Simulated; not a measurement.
**Run report: AlB$_{3}$As$_{4}$, single-point calculation**

- system: AlB$_{3}$As$_{4}$ (I-42m, 8 atoms in the cell)
- method: DFT, r2SCAN, plane waves, PAW

The structure was built on a prototype by a generator; it need not be a known phase. The run did not end well. The geometry comes from this level: r2SCAN. Figures and captions count atoms from 1; the log counts them from 0 in places.

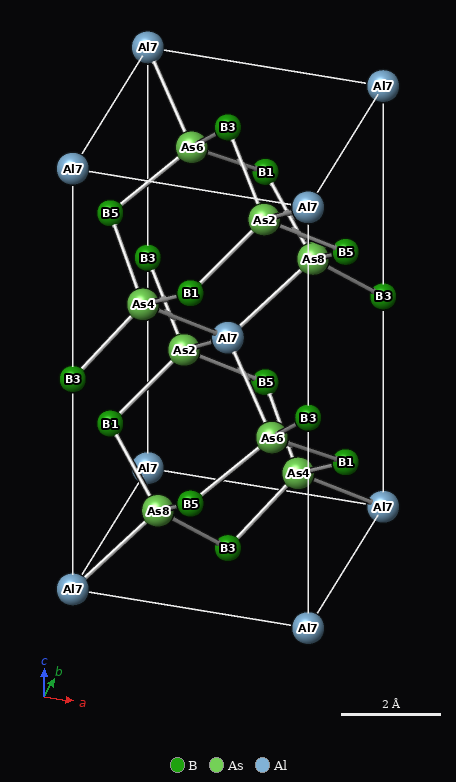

The structure as given in the input (ball-and-stick view of the cell 2 times as large as that of the calculation, set on its symmetry axes, seen at an oblique angle; atoms are numbered from 1 in the order of the input). An atom can appear more than once, as a periodic image. Near neighbours in the periodic cell (some may lie outside the picture): B has 4 As at 2.09 to 2.14 Å; As has 1 Al at 2.36 Å and 3 B at 2.09 to 2.14 Å; Al has 4 As at 2.36 Å.

Outcome

- outcome: stopped at the time limit
- space group (tolerance 0.01 Å): I-42m (121)
- hardware: 4 threads of Arm Neoverse V2, 24 GiB of memory available, shared host
- wall time: 4.4 min (CPU time 17 min)
- peak memory: 4.3 GiB

What went wrong

The run was cut off by its time limit, so the output is incomplete.

Input file
```yaml
crystal:
  lattice:
    - [-2.5177386697, 2.5177386697, 5.0029634213]
    - [2.5177386697, -2.5177386697, 5.0029634213]
    - [2.5177386697, 2.5177386697, -5.0029634213]
  atoms:
    - { symbol: B, position: [0.75, 0.25, 0.5] }
    - { symbol: As, position: [0.1408324767, 0.5928360641, 0.0] }
    - { symbol: B, position: [0.5, 0.5, 0.0] }
    - { symbol: As, position: [0.8591675233, 0.8591675233, 0.4520035874] }
    - { symbol: B, position: [0.25, 0.75, 0.5] }
    - { symbol: As, position: [0.5928360641, 0.1408324767, 0.0] }
    - { symbol: Al, position: [0.0, 0.0, 0.0] }
    - { symbol: As, position: [0.4071639359, 0.4071639359, 0.5479964126] }
kpoints:
  mp_grid: { grid: [6, 6, 6] }
hamiltonian:
  xc: r2scan
scf:
  occupations: { method: fixed }
dielectric: {}
```

Command:
```bash
dft run input.yaml --threads 4 --pin off --max-ram 6451MiB --backend cpu --events-out ev --progress --plain --runs-dir out
```

What the program printed
```
Engine: dft, aarch64-unknown-linux-gnu
Pseudopotentials: kind: paw
Pseudopotential: B, paw, valence charge 3, recommended cutoff 500 eV (meta_gga), B.paw
Pseudopotential: As, paw, valence charge 15, recommended cutoff 500 eV (meta_gga), As.paw
Pseudopotential: Al, paw, valence charge 3, recommended cutoff 500 eV (meta_gga), Al.paw
Functional definition: r2SCAN
  parameter k0 = 0.174
  parameter k1 = 0.065
  parameter a1 = 4.9479
  exchange = r2scan_x(k0 = k0, k1 = k1, a1 = a1)
  correlation = r2scan_c
Crystal: 8 atoms, lattice volume = 126.855 Å³
Basis set: ecut = 500 eV, 3227 PW (Γ), exchange–correlation on 180×180×180 points (64 copies of the dense FFT grid, shifted against one another)
Bands: 44, of which v1, the nominal top of the filled ones, is band 36 counted from 1 (35 counted from 0)
Symmetry: 8 space group operations
k-points: 112 of 216 (irreducible under 1 space group operation, time reversal used)
Non-local potential: B, projectors of the file, l = 0: 2, l = 1: 2, l = 2: 1
Non-local potential: As, projectors of the file, l = 0: 2, l = 1: 2, l = 2: 3, l = 3: 1
Non-local potential: Al, projectors of the file, l = 0: 2, l = 1: 2, l = 2: 1
PAW form: soft (Blöchl's): semilocal exchange-correlation on the pseudo side does not see the compensation charge
PAW frozen core: B, regenerated for the run's functional (the file was generated under x = pbe(κ = 0.804, μ = 0.2195149727645171), c = pbe(β = 0.06672455060314922))
PAW frozen core: As, regenerated for the run's functional (the file was generated under x = pbe(κ = 0.804, μ = 0.2195149727645171), c = pbe(β = 0.06672455060314922))
PAW frozen core: Al, regenerated for the run's functional (the file was generated under x = pbe(κ = 0.804, μ = 0.2195149727645171), c = pbe(β = 0.06672455060314922))
PAW one-centre angular grid: B, 302 points (default); XC on 160 Gauss nodes
PAW one-centre angular grid: As, 590 points (default); XC on 160 Gauss nodes
PAW one-centre angular grid: Al, 302 points (default); XC on 160 Gauss nodes
Initial density: superposition of atomic densities (neutral atoms: chi_scale 0, normalization atom), corrected by the library's trained network
Initial wavefunctions: pseudopotential atomic-orbital guess
Functional: x = r2scan, c = r2scan; τ floored in thin density (d = 2e-4 eV/Å³)
SCF iter   1: F=—  HF=-20468.815174 eV  |F-HF|=—  |Δ(HF+E_count)|=         —  Δρ=5.86e-3  dr2=7.41e-2  dr2_τ=2.32e-1  ethr=1.77e-3  ⟨swp⟩=4.9  Hψ=16790  notcnv=0  defer=592
preconditioner: auto → Resta (q_TF=auto, 2.483 Å⁻¹)  ε∞=4.3  [insulator: Δε(μ)=1.135 eV  Ē_g=10.276 eV  n_scr=30 (ndim 8)  ℏωp=18.6 eV  f_vac=0.001  ε∞_Penn≈4.3]
SCF iter   2: F=—  HF=-20468.901552 eV  |F-HF|=—  |Δ(HF+E_count)|=   8.64e-2  Δρ=2.91e-3  dr2=1.22e-2  dr2_τ=3.03e-4  ethr=1.03e-4  ⟨swp⟩=3.0  Hψ=10317  notcnv=0  defer=671
SCF iter   3: F=—  HF=-20468.900458 eV  |F-HF|=—  |Δ(HF+E_count)|=   1.09e-3  Δρ=1.33e-3  dr2=2.14e-3  dr2_τ=3.11e-5  ethr=1.69e-5  ⟨swp⟩=3.0  Hψ=6137  notcnv=0  defer=671
SCF iter   4: F=—  HF=-20468.900550 eV  |F-HF|=—  |Δ(HF+E_count)|=   9.23e-5  Δρ=3.76e-4  dr2=1.71e-4  dr2_τ=4.82e-6  ethr=2.97e-6  ⟨swp⟩=2.0  Hψ=6396  notcnv=0  defer=671
SCF iter   5: F=—  HF=-20468.900612 eV  |F-HF|=—  |Δ(HF+E_count)|=   6.25e-5  Δρ=7.95e-5  dr2=7.28e-6  dr2_τ=2.41e-7  ethr=2.38e-7  ⟨swp⟩=2.0  Hψ=6410  notcnv=0  defer=665
SCF iter   6: F=—  HF=-20468.900618 eV  |F-HF|=—  |Δ(HF+E_count)|=   5.84e-6  Δρ=1.77e-5  dr2=3.46e-7  dr2_τ=1.23e-8  ethr=1.01e-8  ⟨swp⟩=2.0  Hψ=6443  notcnv=0  defer=467
SCF iter   7: F=—  HF=-20468.900632 eV  |F-HF|=—  |Δ(HF+E_count)|=   1.40e-5  Δρ=3.21e-6  dr2=1.43e-8  dr2_τ=8.01e-10  ethr=4.81e-10  ⟨swp⟩=2.0  Hψ=6442  notcnv=0  defer=378
SCF iter   8: F=—  HF=-20468.900632 eV  |F-HF|=—  |Δ(HF+E_count)|=   2.88e-9  Δρ=6.84e-7  dr2=5.53e-10  dr2_τ=2.11e-11  ethr=1.98e-11  ⟨swp⟩=2.0  Hψ=6438  notcnv=0  defer=377
SCF iter   9: F=-20468.900632 eV  HF=-20468.900632 eV  |F-HF|=3.64e-12  |Δ(HF+E_count)|=  2.55e-10  Δρ=1.06e-7  dr2=1.68e-11  dr2_τ=3.45e-13  ethr=1.00e-12  ⟨swp⟩=11.1  Hψ=17216  notcnv=0
SCF 1 converged in 9 iterations: F = -20468.900632 eV  dr2 = 1.68e-11
  greatest PAW one-centre occupation: 0.999 electrons in one spin orbital (limit 2), on the As atom at site 1 (counted from 0), in its partial waves of l = 2
NSCF: frozen V_eff on 4 k-points
DFPT response loops at Γ: preconditioner auto → Resta (q_TF=auto, 2.483 Å⁻¹)  ε∞=7.3 (no band partly filled); β = 1.00, the filter's whole step (`scf.mixing.beta` (0.50) is not read by the response loops at its default; to damp them type it under 1.00, their step now; it binds the ground state too); Broyden in place of MSR1
── the response to a field inside a basis, on 8×8×10 k-points: an SCF that follows is theirs, and a resumed run solves both again ──
Bands: 37, of which v1, the nominal top of the filled ones, is band 36 counted from 1 (35 counted from 0)
k-points: 180 of 640 (irreducible under 2 space group operations, time reversal used)
Initial density: handed on by an earlier stage of this run
Initial wavefunctions: pseudopotential atomic-orbital guess (no wavefunctions were taken with the density)
Eigensolver: Dense (180 Hₖ)
SCF iter   1: F=—  HF=-20468.724470 eV  |F-HF|=—  |Δ(HF+E_count)|=         —  Δρ=4.16e-4  dr2=7.05e-5  dr2_τ=1.21e-5  ethr=1.00e-1
preconditioner: auto → Resta (q_TF=auto, 2.483 Å⁻¹)  ε∞=5.7  [insulator: Δε(μ)=1.218 eV  Ē_g=8.612 eV  n_scr=30 (ndim 8)  ℏωp=18.6 eV  f_vac=0.002  ε∞_Penn≈5.7]
SCF iter   2: F=—  HF=-20468.724557 eV  |F-HF|=—  |Δ(HF+E_count)|=   8.70e-5  Δρ=2.43e-4  dr2=2.67e-5  dr2_τ=1.53e-6  ethr=9.79e-8
SCF iter   3: F=—  HF=-20468.724600 eV  |F-HF|=—  |Δ(HF+E_count)|=   4.31e-5  Δρ=4.66e-5  dr2=1.71e-6  dr2_τ=6.41e-8  ethr=3.71e-8
SCF iter   4: F=—  HF=-20468.724600 eV  |F-HF|=—  |Δ(HF+E_count)|=   5.98e-8  Δρ=1.20e-5  dr2=1.40e-7  dr2_τ=3.81e-9  ethr=2.38e-9
SCF iter   5: F=-20468.724601 eV  HF=-20468.724601 eV  |F-HF|=3.38e-10  |Δ(HF+E_count)|=   2.27e-7  Δρ=1.58e-6  dr2=3.21e-9  dr2_τ=1.97e-10  ethr=1.95e-10
SCF 1 converged in 5 iterations: F = -20468.724601 eV  dr2 = 3.21e-9
  greatest PAW one-centre occupation: 0.999 electrons in one spin orbital (limit 2), on the As atom at site 5 (counted from 0), in its partial waves of l = 2
DFPT response loops at Γ: preconditioner auto → Resta (q_TF=auto, 2.483 Å⁻¹)  ε∞=7.0 (no band partly filled); β = 1.00, the filter's whole step (`scf.mixing.beta` (0.50) is not read by the response loops at its default; to damp them type it under 1.00, their step now; it binds the ground state too); Broyden in place of MSR1
Step cancelled. What follows is not a result of the run: it is the report of the run's own solve, on kpoints, which converged after 9 SCF iterations.
Free energy (F): -20468.900632 eV
Harris-Foulkes:  -20468.900632 eV  (|F-HF|=3.64e-12)
Internal energy: -20468.900632 eV  (E = F + TS)
E sigma→0 (E₀):  -20468.900632 eV
Fermi energy:    9.577880 eV
--- Per-component energies (eV) ---
  E_band       = -969.404181
  E_kinetic    = 576.624771
  E_local      = -7394.811688  (includes V_loc(G=0)·N_el)
  E_nonlocal   = -2632.616776
  E_hartree    = 4043.151881
  E_xc         = -426.681813
  E_vxc        = -490.321122  (∫ρ·V_xc dr)
  E_paw        = -8108.408671  (= ΣΔE_a)
  E_vpaw       = 861.197493  (= ΣTr[D̂ρ^β])
  E_aug_tail   = -0.000030  (compensation charges beyond the density's cutoff)
  E_vtau       = 24.219287  (kinetic-family band-sum trace: ∫τ·v_τ [+ j·A + Jᵃ·Aᵃ] dr)
  E_ewald      = -6520.213241
  E_core_change = -5.945065  (= ΣΔE_core)
  E_smearing   = -0.000000  (= −TS)
  E_closure    = 0.000000  (closes the sum)
  Σ components = -20468.900632   (vs F -20468.900632, Δ=0.00e0)
--- Band table (eV; the first three rows and the last of 112) ---
  k-point 0: bands = ["-26.7657", "-26.7637", "-26.7636", "-26.7628", "-26.7628", "-26.7579", "-26.7536", "-26.7536", "-26.7384", "-26.7377", "-26.7322", "-26.7322", "-26.7318", "-26.7281", "-26.7266", "-26.7266", "-26.7247", "-26.7217", "-26.7217", "-26.7215", "-5.6168", "-1.8937", "-1.7255", "-1.7255", "0.7395", "1.0966", "3.1681", "4.2884", "4.5252", "4.5529", "4.5529", "5.8535", "5.8535", "9.3895", "9.5779", "9.5779", "10.7355", "10.8925", "12.8562", "12.8562", "13.0054", "13.6394", "14.8919", "15.4017"]
  k-point 1: bands = ["-26.7649", "-26.7637", "-26.7629", "-26.7625", "-26.7620", "-26.7584", "-26.7548", "-26.7544", "-26.7380", "-26.7373", "-26.7328", "-26.7327", "-26.7311", "-26.7281", "-26.7264", "-26.7262", "-26.7245", "-26.7224", "-26.7222", "-26.7216", "-5.3456", "-2.2045", "-2.1601", "-1.8483", "0.9308", "1.3906", "2.8564", "4.2581", "4.4158", "4.6805", "5.6090", "5.9246", "6.3120", "7.7971", "8.4022", "9.4053", "11.0668", "12.6816", "13.0972", "13.2282", "13.4046", "14.1304", "14.3574", "14.3608"]
  k-point 2: bands = ["-26.7637", "-26.7631", "-26.7626", "-26.7609", "-26.7604", "-26.7599", "-26.7570", "-26.7562", "-26.7370", "-26.7365", "-26.7341", "-26.7340", "-26.7305", "-26.7286", "-26.7259", "-26.7251", "-26.7239", "-26.7235", "-26.7225", "-26.7216", "-4.5716", "-2.8425", "-2.7374", "-2.2181", "1.2511", "1.2594", "2.3534", "3.8680", "4.9425", "5.7970", "6.3324", "6.4637", "7.0678", "7.2927", "7.3786", "8.8682", "11.7947", "12.6405", "13.1833", "13.7241", "13.8781", "13.9457", "14.1801", "14.7213"]
  k-point 111: bands = ["-26.7680", "-26.7680", "-26.7623", "-26.7604", "-26.7604", "-26.7560", "-26.7560", "-26.7535", "-26.7411", "-26.7338", "-26.7323", "-26.7323", "-26.7307", "-26.7293", "-26.7275", "-26.7275", "-26.7236", "-26.7225", "-26.7209", "-26.7209", "-4.6125", "-4.1254", "-1.8351", "-1.8351", "0.8077", "1.8640", "4.5261", "5.5527", "5.5969", "5.5969", "5.6140", "6.3072", "6.4039", "6.4039", "7.7365", "7.7365", "11.1453", "11.1479", "11.1479", "11.2304", "11.4554", "11.5321", "13.8071", "14.2617"]
End of that report.
Error: SIGTERM received: cancelled by the caller after 85 completed visits to k-points in the stopped stage of the field's basis
```
